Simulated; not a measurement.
## Al₆N₆: one change and its effect

System: Al₆N₆.
Method of run 1: RHF/def2-TZVP.

The geometry comes from this level: PBE-D4/def2-SVP. Text and figures count atoms from 1; the logs count them from 0 in places.

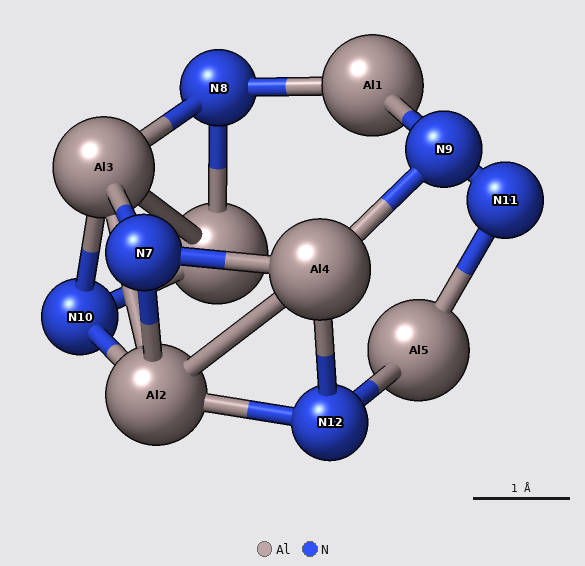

Fig. 1: The structure (ball-and-stick view, seen at a tilt; atoms are numbered from 1 in the order of the input). Sticks mark near contacts. Bond lengths as drawn: Al–Al 2.46 to 2.55 Å and Al–N 1.80 to 1.94 Å.

## The input, run 1
```yaml
crystal:
  periodic: [false, false, false]
  atoms:
    - {symbol: Al, position_ang: [-0.975222, 1.371852, -1.050740]}
    - {symbol: Al, position_ang: [1.091442, -1.198414, 1.215338]}
    - {symbol: Al, position_ang: [0.716368, 1.224709, 1.367799]}
    - {symbol: Al, position_ang: [1.337414, -0.315398, -1.130240]}
    - {symbol: Al, position_ang: [-1.167645, -1.429782, -0.726126]}
    - {symbol: Al, position_ang: [-1.537937, 0.028551, 1.488705]}
    - {symbol: N, position_ang: [2.037761, 0.296009, 0.464391]}
    - {symbol: N, position_ang: [-0.977883, 1.717898, 0.713695]}
    - {symbol: N, position_ang: [0.165128, 0.580421, -2.275474]}
    - {symbol: N, position_ang: [0.053948, -0.247049, 2.406809]}
    - {symbol: N, position_ang: [-1.315806, -0.119750, -2.061974]}
    - {symbol: N, position_ang: [0.572423, -1.909067, -0.412163]}
basis:
  gaussian: {orbitals: def2-TZVP, initial_orbitals: start.molden}
hamiltonian: {xc: hf}
scf: {omitted_lower_state_checks: [starts]}
output: {orbitals: {seedname: orbitals}}
```

Command:
```bash
dft run in.yaml --threads 4 --pin off --events-out ev --progress --plain --max-ram 6963MiB
```

Hardware: 4 threads of Arm Neoverse V2, 23 GiB of memory available, shared host.

## Output (run 1)
```
Functional definition: HF
  exchange = exact_x
  correlation = 0
these checks for a lower state are left out or cut short: starts
2994 factors; their error is unknown
mean field evaluation 1: about -48392.0242 eV, gradient 5.0e1 eV
mean field evaluation 2: about -48394.4948 eV, gradient 2.9e0 eV
mean field evaluation 4: about -48394.6160 eV, gradient 5.9e-4 eV
mean field -48395.03889170 eV, -1778.4848759343 hartree, gradient 2.5e-5 eV, S^2 0.000000; 0 other end points of the search recorded, 0 dependent functions left out
reference -48395.03889170 eV, -1778.4848759343 hartree; 60, 60 occupied and 348, 348 virtual orbitals, 2994 factors
Total energy: -48395.03889170 eV, -1778.4848759343 hartree
Checks for a lower state left out: starts
```

Run 2 used a changed input.

## The two runs side by side

| quantity | run 1 | run 2 |
| --- | --- | --- |
| outcome | converged | converged |
| total energy (hartree) | −1778.484876 | −1777.891765 |
| HOMO (eV) | −7.66 | −8.11 |
| LUMO (eV) | −0.10 | −0.48 |
| basis functions | 408 | 132 |
| wall time (shared host) | 21 s | 2.1 s |

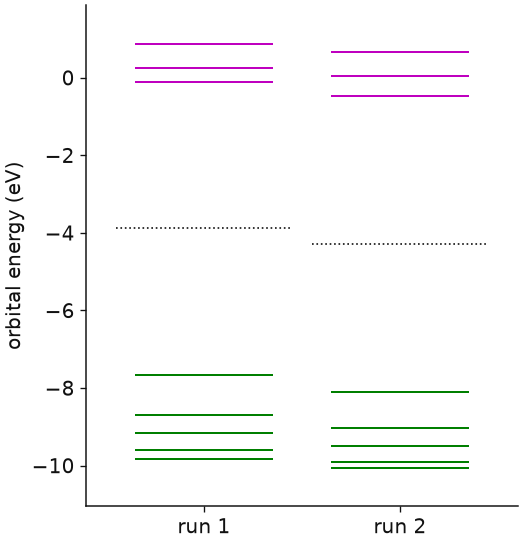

Fig. 2: The five highest filled and three lowest empty orbital energies of the two runs; the dotted lines part filled from empty levels. The HOMO–LUMO gap is 7.56 eV in run 1 and 7.63 eV in run 2.

Which change of the input explains these differences?

The change (lines with − go, lines with + come):
```diff
-  gaussian: {orbitals: def2-TZVP, initial_orbitals: start.molden}
+  gaussian: {orbitals: 6-31G}
```

The total energy of run 2 is 372.2 kcal/mol higher, which measures the change of settings and not a stability. The HOMO goes from −7.66 to −8.11 eV. The LUMO goes from −0.10 to −0.48 eV. The basis functions go from 408 to 132. On the same kind of shared host run 2 took about 0.1 times as long.

## Output (run 2)
```
Functional definition: HF
  exchange = exact_x
  correlation = 0
these checks for a lower state are left out or cut short: starts
1620 factors; integrals over basis functions are off by at most 1.5e-4 eV
mean field evaluation 1: about -48362.7270 eV, gradient 7.9e1 eV
mean field evaluation 2: about -48362.7533 eV, gradient 7.9e1 eV
mean field evaluation 4: about -48378.6063 eV, gradient 5.6e0 eV
mean field evaluation 8: about -48378.8998 eV, gradient 2.3e-1 eV
mean field -48378.89950827 eV, -1777.8917645330 hartree, gradient 1.7e-5 eV, S^2 0.000000; 0 other end points of the search recorded, 0 dependent functions left out
reference -48378.89950827 eV, -1777.8917645330 hartree; 60, 60 occupied and 72, 72 virtual orbitals, 1620 factors
Total energy: -48378.89950827 eV, -1777.8917645330 hartree
Checks for a lower state left out: starts
```
